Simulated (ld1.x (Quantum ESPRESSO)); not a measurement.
# Pseudopotential generation for erbium: ultrasoft, PBEsol

Task: generate the file, and judge it by its errors in other configurations, its logarithmic derivatives, its ghosts and its cutoff.

The numbers are computed with ld1.x (Quantum ESPRESSO) 7.5 (PBEsol, scalar-relativistic, spin-unpolarised reference atom).

15 further runs of the same task are left out: 8 that didn't finish, 7 set aside as unsound or not needed.

## Step 1: The design

The settings as typed:

| Quantity | Value |
| --- | --- |
| element | erbium (Er, Z = 68) |
| type | ultrasoft |
| frozen core | [Kr] 4d10 |
| valence charge | 22 |
| reference configuration | 4f12 5s2 5p6 5d0 6s2 6p0 |
| partial waves | 5s (bound): rcut 1.60, rcutus 1.85 bohr; 6s (bound): rcut 1.60, rcutus 1.85 bohr; 5p (bound): rcut 2.40, rcutus 2.95 bohr; 6p (bound, empty): rcut 2.40, rcutus 2.95 bohr; 5d (bound, empty): rcut 2.70, rcutus 3.40 bohr; 5d channel at 0.45 Ry: rcut 2.70, rcutus 3.40 bohr; 4f (bound): rcut 0.95, rcutus 1.25 bohr; 4f channel at 2.15 Ry: rcut 0.95, rcutus 1.25 bohr |
| local potential | all-electron potential smoothed inside 2.35 bohr (lloc = -2) |
| core correction | a·sin(br)/r model core inside 1.10 bohr |
| augmentation charge | PSQ, radius 0.75 bohr |

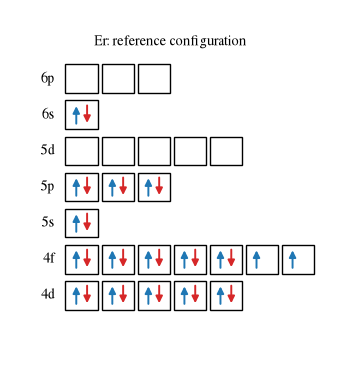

The outer shells as boxes. The arrows follow Hund's rule for the drawing; the calculation itself is spin-unpolarised.

An earlier all-electron run gives the scale for the radii.

All-electron outer shells of the reference configuration (PBEsol, scalar-relativistic, ld1.x):

| shell | level (eV) | outermost node (bohr) | outermost maximum (bohr) |
| --- | --- | --- | --- |
| 4p | -314.23 | 0.27 | 0.49 |
| 4d | -165.22 | 0.25 | 0.51 |
| 5s | -51.90 | 0.60 | 1.11 |
| 5p | -26.42 | 0.65 | 1.28 |
| 6s | -3.85 | 1.52 | 3.38 |
| 4f | -3.18 | – | 0.51 |
| 6p | -1.11 | 1.87 | 4.68 |
| 5d | -0.93 | 0.73 | 2.10 |

## Step 2: The generation run

Er.in reads:

```
 &input
   title='Er', zed=68., rel=1, dft='PBESOL', iswitch=3,
   config='[Xe] 4f12 5d0 6s2 6p0',
   nld=4, rlderiv=3.70, eminld=-6.0, emaxld=5.0, deld=0.02
 /
 &inputp
   pseudotype=3, tm=.true., lloc=-2, rcloc=2.35,
   nlcc=.true., rcore=1.10,
   which_augfun='PSQ', rmatch_augfun=0.75,
   file_pseudopw='Er.UPF', file_wfcaegen='ae.wfc', file_wfcncgen='nc.wfc', file_beta='beta', file_chi='chi', file_wfcusgen='us.wfc'
 /
8
5S  1  0   2.00   0.00  1.60  1.85  0.0
6S  2  0   2.00   0.00  1.60  1.85  0.0
5P  2  1   6.00   0.00  2.40  2.95  0.0
6P  3  1   0.00   0.00  2.40  2.95  0.0
5D  3  2   0.00   0.00  2.70  3.40  0.0
5D  3  2   0.00   0.45  2.70  3.40  0.0
4F  4  3  12.00   0.00  0.95  1.25  0.0
4F  4  3   0.00   2.15  0.95  1.25  0.0
 &test
   configts(1)='4f12 5s2 5p6 5d0 6s2 6p0'
 /
```

The run is started by

```bash
ld1.x < Er.in > Er.out
```

The output, Er.out (without the banner and most projector matrices):

```text
     Program LD1 v.7.5
     --------------------------- All-electron run ----------------------------

     Er
     scalar relativistic calculation

     atomic number is 68.00
     dft =PBESOL   lsd =0 sic =0 latt =0  beta=0.20 tr2=1.0E-14
     Exchange-correlation= PBESOL
                           (   1   4  10   8   0   0   0)
     mesh =1267 r(mesh) = 100.03222 a.u. xmin = -7.00 dx = 0.01250
     1 Ry =  13.60569312 eV, c = 137.03599908

     n l     nl                  e(Ry)          e(Ha)          e(eV)
     1 0     1S 1( 2.00)     -4215.4668     -2107.7334    -57354.3471
     2 0     2S 1( 2.00)      -708.2015      -354.1007     -9635.5719
     2 1     2P 1( 6.00)      -626.4131      -313.2065     -8522.7840
     3 0     3S 1( 2.00)      -158.6633       -79.3317     -2158.7247
     3 1     3P 1( 6.00)      -133.7893       -66.8947     -1820.2966
     4 0     4S 1( 2.00)       -31.2759       -15.6379      -425.5296
     4 1     4P 1( 6.00)       -23.0954       -11.5477      -314.2293
     3 2     3D 1(10.00)      -102.6543       -51.3272     -1396.6829
     5 0     5S 1( 2.00)        -3.8149        -1.9074       -51.9044
     5 1     5P 1( 6.00)        -1.9415        -0.9708       -26.4156
     4 2     4D 1(10.00)       -12.1437        -6.0718      -165.2234
     4 3     4F 1(12.00)        -0.2338        -0.1169        -3.1809
     5 2     5D 1( 0.00)        -0.0683        -0.0342        -0.9299
     6 0     6S 1( 2.00)        -0.2829        -0.1414        -3.8485
     6 1     6P 1( 0.00)        -0.0818        -0.0409        -1.1130

     final scf error:  7.0E-15 reached in  32 iterations

     Etot =  -26164.364000 Ry,  -13082.182000 Ha, -355984.307337 eV

     Ekin =   28368.244532 Ry,   14184.122266 Ha,  385969.629546 eV
     Encl =  -64225.607752 Ry,  -32112.803876 Ha, -873833.909714 eV
     Eh   =   10239.858963 Ry,    5119.929481 Ha,  139320.378668 eV
     Exc  =    -546.859743 Ry,    -273.429871 Ha,   -7440.405838 eV

     normalization and overlap integrals

     s(1S/1S) =  1.000000  <r> =   0.0204  <r2> =    0.0006  r(max) =   0.0128
     s(2S/2S) =  1.000000  <r> =   0.0865  <r2> =    0.0088  r(max) =   0.0728
     s(2P/2P) =  1.000000  <r> =   0.0767  <r2> =    0.0072  r(max) =   0.0596
     s(3S/3S) =  1.000000  <r> =   0.2254  <r2> =    0.0581  r(max) =   0.2081
     s(3P/3P) =  1.000000  <r> =   0.2246  <r2> =    0.0585  r(max) =   0.2030
     s(4S/4S) =  1.000000  <r> =   0.5082  <r2> =    0.2917  r(max) =   0.4750
     s(4P/4P) =  1.000000  <r> =   0.5392  <r2> =    0.3309  r(max) =   0.4931
     s(3D/3D) =  1.000000  <r> =   0.2038  <r2> =    0.0488  r(max) =   0.1662
     s(5S/5S) =  1.000000  <r> =   1.2529  <r2> =    1.7701  r(max) =   1.1113
     s(5P/5P) =  1.000000  <r> =   1.4969  <r2> =    2.5603  r(max) =   1.2751
     s(4D/4D) =  1.000000  <r> =   0.5839  <r2> =    0.3960  r(max) =   0.5120
     s(4F/4F) =  1.000000  <r> =   0.8326  <r2> =    0.9766  r(max) =   0.5120
     s(5D/5D) =  1.000000  <r> =   3.6254  <r2> =   17.2824  r(max) =   2.1022
     s(6S/6S) =  1.000000  <r> =   4.0003  <r2> =   18.2613  r(max) =   3.3804
     s(6P/6P) =  1.000000  <r> =   5.8299  <r2> =   39.4844  r(max) =   4.6786

     ------------------------ End of All-electron run ------------------------

     --------------------- Generating US pseudopotential ---------------------

      Generating local potential from pseudized AE potential:
      Matching radius rcloc =   2.3500
      Enforcing V''(0)=0 (lloc=-2)

      Local pseudo, rcloc= 2.353 Estimated cut-off energy=     5.87 Ry

      Computing core charge for nlcc:

       r > 1.11 : true rho core
       r < 1.11 : rho core = a sin(br)/r    a=   5.24  b=   2.52

      Integrated core pseudo-charge :   2.74
      Wfc-us  5S rcutus= 1.832  Estimated cut-off energy=    15.97 Ry
      Wfc-us  6S rcutus= 1.832  Estimated cut-off energy=    31.05 Ry
      Wfc-us  5P rcutus= 2.946  Estimated cut-off energy=    10.14 Ry
      Wfc-us  6P rcutus= 2.946  Estimated cut-off energy=    19.07 Ry
      Wfc-us  5D rcutus= 3.423  Estimated cut-off energy=     9.66 Ry
      Wfc-us  5D rcutus= 3.423  Estimated cut-off energy=    15.29 Ry
      Wfc-us  4F rcutus= 1.259  Estimated cut-off energy=   100.11 Ry
      Wfc-us  4F rcutus= 1.259  Estimated cut-off energy=   165.27 Ry

     Q pseudized with Bessel functions
     Expected ecutrho=    1058.9054 due to l1=  3   l2=  3

     ------------------- End of pseudopotential generation -------------------

     [... the all-electron block is printed once more ...]


     Computing logarithmic derivative in   3.71271
     Computing logarithmic derivative in   3.71271
     Computing the partial wave expansion
     R is outside the sphere for l=    0 j= 0.00
     R is outside the sphere for l=    0 j= 0.00
     R is outside the sphere for l=    1 j= 0.00
     R is outside the sphere for l=    1 j= 0.00
     R is outside the sphere for l=    2 j= 0.00
     R is outside the sphere for l=    2 j= 0.00
     R is outside the sphere for l=    3 j= 0.00
     R is outside the sphere for l=    3 j= 0.00

     ---------------------- Testing the pseudopotential ----------------------

     Er
     scalar relativistic calculation

     atomic number is 68.00   valence charge is 22.00
     dft =PBESOL   lsd =0 sic =0 latt =0  beta=0.20 tr2=1.0E-14
     mesh =1267 r(mesh) = 100.03222 xmin = -7.00 dx = 0.01250

     n l     nl             e AE (Ry)        e PS (Ry)    De AE-PS (Ry)
     4 3     4F   1(12.00)       -0.23379       -0.23374       -0.00005
     1 0     5S   1( 2.00)       -3.81490       -3.81486       -0.00004
     2 1     5P   1( 6.00)       -1.94151       -1.94148       -0.00003
     3 2     5D   1( 0.00)       -0.06835       -0.06834       -0.00001
     2 0     6S   1( 2.00)       -0.28286       -0.28285       -0.00001
     3 1     6P   1( 0.00)       -0.08180       -0.08185        0.00005

     eps = 9.0E-15  iter = 11

     Etot =  -26164.364000 Ry,  -13082.182000 Ha, -355984.307337 eV
     Etotps =  -395.204093 Ry,    -197.602047 Ha,   -5377.025611 eV

     Ekin =      95.592536 Ry,      47.796268 Ha,    1300.602705 eV
     Encl =    -773.282480 Ry,    -386.641240 Ha,  -10521.044119 eV
     Ehrt =     378.631346 Ry,     189.315673 Ha,    5151.541898 eV
     Ecxc =     -44.450739 Ry,     -22.225369 Ha,    -604.783110 eV
     (Ecc =      -3.490043 Ry,      -1.745022 Ha,     -47.484455 eV)
     Epseu=     -51.694756 Ry,     -25.847378 Ha,    -703.342985 eV

     ---------------------- End of pseudopotential test ----------------------
```

Run time: 2.9 s. Hardware: 1 thread of Neoverse-V1, shared host. (Generation and the later configuration tests together.)

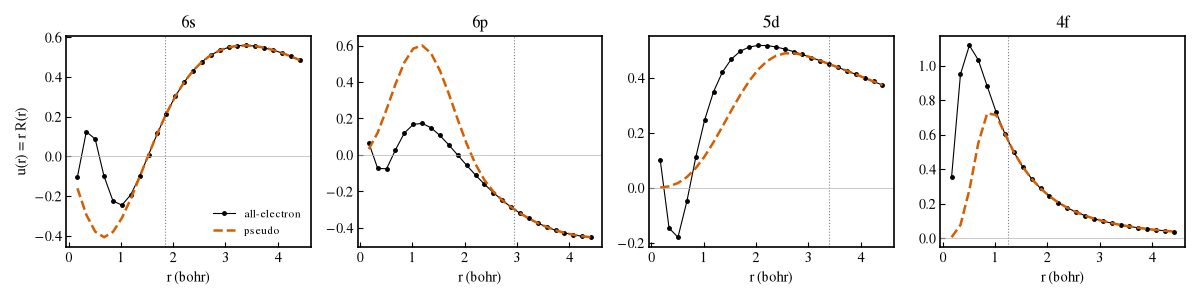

All-electron and pseudo partial waves (6s, 6p, 5d, 4f), with the matching radii dotted. The curves join 26 sampled radii, too few to resolve the innermost nodes.

## Step 3: Transferability test

Er.test.in reads:

```
 &input
   title='Er', zed=68., rel=1, dft='PBESOL', iswitch=2,
   config='[Xe] 4f12 5d0 6s2 6p0'
 /
 &test
   file_pseudo='Er.UPF', nconf=8,
   configts(1)='4f12 5s2 5p6 5d0 6s2 6p0',
   configts(2)='4f12 5s2 5p6 5d0 6s1 6p0',
   configts(3)='4f12 5s2 5p6 5d0 6s0 6p0',
   configts(4)='4f11 5s2 5p6 5d0 6s0 6p0',
   configts(5)='4f12 5s2 5p5 5d0 6s2 6p0',
   configts(6)='4f12 5s2 5p6 5d0.5 6s1.5 6p0',
   configts(7)='4f11 5s2 5p6 5d1 6s2 6p0',
   configts(8)='4f13 5s2 5p6 5d0 6s0 6p0'
 /
```

The run is started by

```bash
ld1.x < Er.test.in > Er.test.out
```

Er.test.out, the pseudopotential blocks, each with the warnings that came before it:

```text
     ---------------------- Testing the pseudopotential ----------------------

     Er
     scalar relativistic calculation

     atomic number is 68.00   valence charge is 22.00
     dft =PBESOL   lsd =0 sic =0 latt =0  beta=0.20 tr2=1.0E-14
     mesh =1267 r(mesh) = 100.03222 xmin = -7.00 dx = 0.01250

     n l     nl             e AE (Ry)        e PS (Ry)    De AE-PS (Ry)
     4 3     4F   1(12.00)       -0.23379       -0.23374       -0.00005
     1 0     5S   1( 2.00)       -3.81490       -3.81486       -0.00004
     2 1     5P   1( 6.00)       -1.94151       -1.94148       -0.00003
     3 2     5D   1( 0.00)       -0.06835       -0.06834       -0.00001
     2 0     6S   1( 2.00)       -0.28286       -0.28285       -0.00001
     3 1     6P   1( 0.00)       -0.08180       -0.08185        0.00005

     eps = 7.9E-15  iter = 11

     Etot =  -26164.364000 Ry,  -13082.182000 Ha, -355984.307337 eV
     Etotps =  -395.204093 Ry,    -197.602047 Ha,   -5377.025611 eV

     Ekin =      95.592536 Ry,      47.796268 Ha,    1300.602705 eV
     Encl =    -773.282480 Ry,    -386.641240 Ha,  -10521.044119 eV
     Ehrt =     378.631346 Ry,     189.315673 Ha,    5151.541899 eV
     Ecxc =     -44.450739 Ry,     -22.225369 Ha,    -604.783110 eV
     (Ecc =      -3.490043 Ry,      -1.745022 Ha,     -47.484455 eV)
     Epseu=     -51.694756 Ry,     -25.847378 Ha,    -703.342985 eV

     ---------------------- End of pseudopotential test ----------------------

     ---------------------- Testing the pseudopotential ----------------------

     Er
     [...]
     n l     nl             e AE (Ry)        e PS (Ry)    De AE-PS (Ry)
     4 3     4F   1(12.00)       -0.71843       -0.71643       -0.00200
     1 0     5S   1( 2.00)       -4.30514       -4.30453       -0.00060
     2 1     5P   1( 6.00)       -2.43066       -2.42999       -0.00067
     3 2     5D   1( 0.00)       -0.49095       -0.49095       -0.00000
     2 0     6S   1( 1.00)       -0.66483       -0.66478       -0.00005
     3 1     6P   1( 0.00)       -0.39962       -0.41026        0.01064  !

     eps = 4.4E-15  iter = 12

     Etot =  -26163.893940 Ry,  -13081.946970 Ha, -355977.911851 eV
     Etotps =  -394.733853 Ry,    -197.366926 Ha,   -5370.627667 eV
     dEtot_ae =       0.470060 Ry
     dEtot_ps =       0.470240 Ry,   Delta E=      -0.000181 Ry

     [...]
     ---------------------- End of pseudopotential test ----------------------

     ---------------------- Testing the pseudopotential ----------------------

     Er
     [...]
     n l     nl             e AE (Ry)        e PS (Ry)    De AE-PS (Ry)
     4 3     4F   1(12.00)       -1.28364       -1.28213       -0.00151
     1 0     5S   1( 2.00)       -4.87784       -4.87754       -0.00030
     2 1     5P   1( 6.00)       -2.99913       -2.99899       -0.00014
     3 2     5D   1( 0.00)       -0.98540       -0.98545        0.00005
     2 0     6S   1( 0.00)       -1.07996       -1.07997        0.00001
     3 1     6P   1( 0.00)       -0.74469       -0.73973       -0.00497

     eps = 5.5E-15  iter = 15

     Etot =  -26163.023845 Ry,  -13081.511923 Ha, -355966.073611 eV
     Etotps =  -393.863446 Ry,    -196.931723 Ha,   -5358.785173 eV
     dEtot_ae =       1.340154 Ry
     dEtot_ps =       1.340647 Ry,   Delta E=      -0.000493 Ry

     [...]
     ---------------------- End of pseudopotential test ----------------------

     Warning: n=1, l=0 expected 0 nodes, found 1
     Warning: n=2, l=1 expected 0 nodes, found 1
     Warning: n=4, l=3 expected 0 nodes, found 1
     ---------------------- Testing the pseudopotential ----------------------

     Er
     [...]
     n l     nl             e AE (Ry)        e PS (Ry)    De AE-PS (Ry)
     4 3     4F   1(11.00)       -2.60851       -2.88129        0.27278  !
     1 0     5S   1( 2.00)       -6.03056       -6.17429        0.14373  !
     2 1     5P   1( 6.00)       -4.07338       -4.19847        0.12509  !
     3 2     5D   1( 0.00)       -1.83264       -1.87995        0.04730  !
     2 0     6S   1( 0.00)       -1.72526       -1.75351        0.02825  !
     3 1     6P   1( 0.00)       -1.29038       -1.02067       -0.26971  !

     eps = 8.7E-15  iter = 11

     Etot =  -26161.094092 Ry,  -13080.547046 Ha, -355939.817974 eV
     Etotps =  -391.815479 Ry,    -195.907739 Ha,   -5330.921162 eV
     dEtot_ae =       3.269908 Ry
     dEtot_ps =       3.388614 Ry,   Delta E=      -0.118707 Ry

     [...]
     ---------------------- End of pseudopotential test ----------------------

     ---------------------- Testing the pseudopotential ----------------------

     Er
     [...]
     n l     nl             e AE (Ry)        e PS (Ry)    De AE-PS (Ry)
     4 3     4F   1(12.00)       -1.09850       -1.16515        0.06665  !
     1 0     5S   1( 2.00)       -4.67965       -4.71216        0.03252  !
     2 1     5P   1( 5.00)       -2.76797       -2.79962        0.03165  !
     3 2     5D   1( 0.00)       -0.69174       -0.69750        0.00576  !
     2 0     6S   1( 2.00)       -0.78574       -0.78778        0.00204
     3 1     6P   1( 0.00)       -0.47512       -0.36886       -0.10626  !

     eps = 4.8E-15  iter = 22

     Etot =  -26162.022925 Ry,  -13081.011463 Ha, -355952.455396 eV
     Etotps =  -392.846791 Ry,    -196.423396 Ha,   -5344.952886 eV
     dEtot_ae =       2.341075 Ry
     dEtot_ps =       2.357302 Ry,   Delta E=      -0.016227 Ry

     [...]
     ---------------------- End of pseudopotential test ----------------------

     ---------------------- Testing the pseudopotential ----------------------

     Er
     [...]
     n l     nl             e AE (Ry)        e PS (Ry)    De AE-PS (Ry)
     4 3     4F   1(12.00)       -0.21038       -0.21229        0.00190
     1 0     5S   1( 2.00)       -3.78849       -3.78859        0.00010
     2 1     5P   1( 6.00)       -1.91741       -1.91786        0.00045
     3 2     5D   1( 0.50)       -0.05996       -0.05984       -0.00012
     2 0     6S   1( 1.50)       -0.27735       -0.27736        0.00001
     3 1     6P   1( 0.00)       -0.08263       -0.07586       -0.00677  !

     eps = 4.3E-15  iter = 15

     Etot =  -26164.256023 Ry,  -13082.128012 Ha, -355982.838245 eV
     Etotps =  -395.095995 Ry,    -197.547997 Ha,   -5375.554860 eV
     dEtot_ae =       0.107976 Ry
     dEtot_ps =       0.108098 Ry,   Delta E=      -0.000122 Ry

     [...]
     ---------------------- End of pseudopotential test ----------------------
```

2 tests gave no usable energy difference (4f11 5s2 5p6 5d1 6s2 6p0; 4f13 5s2 5p6 5d0 6s0 6p0); the test run stopped with "negative rho".

The tests as a table, with energies relative to 4f12 5s2 5p6 5d0 6s2 6p0. A star marks tests that logged a warning.

```tsv
valence configuration	charge	ΔE all-electron (eV)	error AE − PS (meV)
4f12 5s2 5p6 5d0 6s1 6p0	+1	6.395	-2.5
4f12 5s2 5p6 5d0 6s0 6p0	+2	18.234	-6.7
4f11 5s2 5p6 5d0 6s0 6p0 *	+3	44.489	-1615
4f12 5s2 5p5 5d0 6s2 6p0	+1	31.852	-221
4f12 5s2 5p6 5d0.5 6s1.5 6p0	0	1.469	-1.7
```

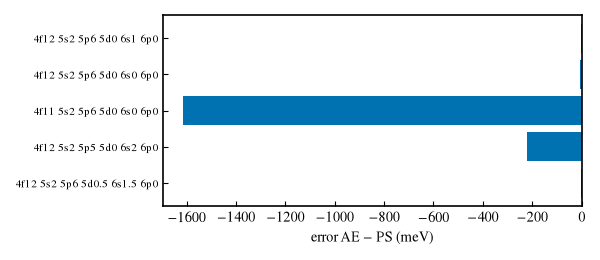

Error of the potential in each test configuration.

## Step 4: Scattering by logarithmic derivatives

Taken from the files of the generation run. The phase is arctan(r·u′/u) with u = r·R, unwrapped, with energies in Ry. A pole is an energy at which the radial function vanishes at the test radius. The pseudo phase is shifted by a multiple of π to meet the all-electron one at the reference energy. Levels narrower than the energy grid can be missing from the poles. The last column is the largest difference on the grid between −1 and +1 Ry.

| channel | radius (bohr) | reference (Ry) | poles AE | poles PS | window around the reference with phases within 0.05 rad (Ry) | largest difference near zero (rad) |
| --- | --- | --- | --- | --- | --- | --- |
| s | 3.71 | -0.28 | -3.81, 0.69 | -3.81, 0.69 | the whole range | 0.000 |
| p | 3.71 | -0.08 | -1.92, 1.56 | -1.92, 1.51 | below 2.6 | 0.005 |
| d | 3.71 | -0.07 | 0.27, 3.22 | 0.27, 3.19 | the whole range | 0.000 |
| f | 3.71 | -0.23 | -0.23, 2.25 | -0.23, 2.25 | below 3.7 | 0.001 |

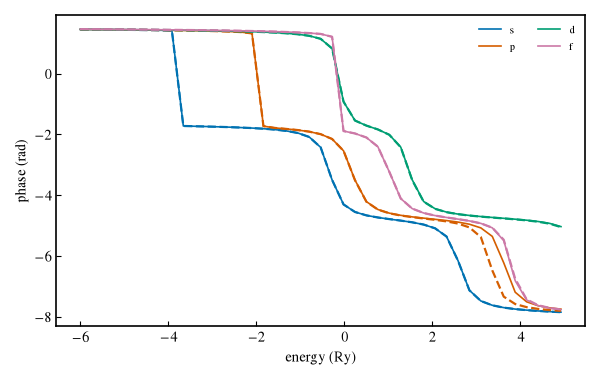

All-electron (solid) and pseudo (dashed) phases against energy.

## Step 5: Plane-wave convergence, by spherical Bessel functions

A separate test, outside the generator: the pseudo-atom's Hamiltonian at the reference potential is diagonalised in spherical Bessel functions j_l(qr) that vanish at 20 bohr, with q² up to the cutoff.

All-electron valence levels (Ry): 5s -3.8149, 6s -0.2829, 5p -1.9415, 6p -0.0818, 5d -0.0683, 4f -0.2338. The lowest levels of each channel (Ry) by cutoff; the last column sums, over occupied levels, occupation times the distance from the level at 400 Ry. A positive value at high cutoff is not a bound level.

```
cutoff (Ry)     s #1     s #2     p #1     p #2     d #1     f #1  Σ f·Δε (mRy)
          8  -3.7450  -0.2675  -1.9396  -0.0549  -0.0681   0.0980        4163.7
         21  -3.8146  -0.2823  -1.9415  -0.0814  -0.0683   0.0980        3983.5
         45  -3.8149  -0.2828  -1.9415  -0.0817  -0.0683  -0.0185        2584.3
         80  -3.8149  -0.2829  -1.9415  -0.0818  -0.0683  -0.2297          49.5
        120  -3.8149  -0.2829  -1.9415  -0.0818  -0.0683  -0.2331           8.6
        140  -3.8149  -0.2829  -1.9415  -0.0818  -0.0683  -0.2336           2.6
        200  -3.8149  -0.2829  -1.9415  -0.0818  -0.0683  -0.2338           0.6
        260  -3.8149  -0.2829  -1.9415  -0.0818  -0.0683  -0.2338           0.2
        400  -3.8149  -0.2829  -1.9415  -0.0818  -0.0683  -0.2338           0.0
```

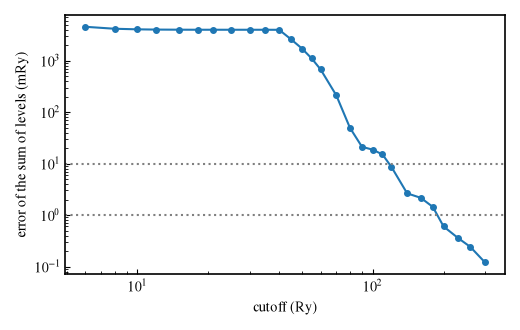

Occupation-weighted error of the valence levels against the cutoff; the dotted lines mark 10 and 1 mRy.

The sum stays within 10 mRy from 120 Ry and within 1 mRy from 200 Ry. The sum leaves out empty levels, which can need more. Ghost test: no level below the all-electron spectrum of its channel (s, p, d, f tested).

## Step 6: Summary of results

| quantity | value |
| --- | --- |
| cutoffs for 10 and 1 mRy, occupied levels | 120 Ry and 200 Ry |
| bound ghosts | none found |
| largest test error (AE − PS) | -1615 meV, for 4f11 5s2 5p6 5d0 6s0 6p0 (this test logged a warning) (2 tests unsolved) |
| largest phase difference near zero energy, channels read | 0.005 rad |
| lowest eigenvalue of the overlap (Bessel basis) | 0.085 (p) |
| density cutoff estimated by the generator | 1059 Ry |

**Reading.** The worst unpolarised test, 4f11 5s2 5p6 5d0 6s0 6p0, is off by 1615 meV on 44.5 eV; by total energies transferability rates as poor. The test run broke off, so later configurations gave nothing; the verdict rests on few tests. By its cutoff, 120 Ry for the looser tolerance, it is hard. The slowest occupied level is 4f: taken alone it needs 120 Ry to come within 1 mRy, against 21 Ry for 6s. No bound ghost shows below the valence levels. Near zero energy the phases of the channels with partial waves agree within 0.005 rad. These are tests on the free atom; a crystal test is still owed.
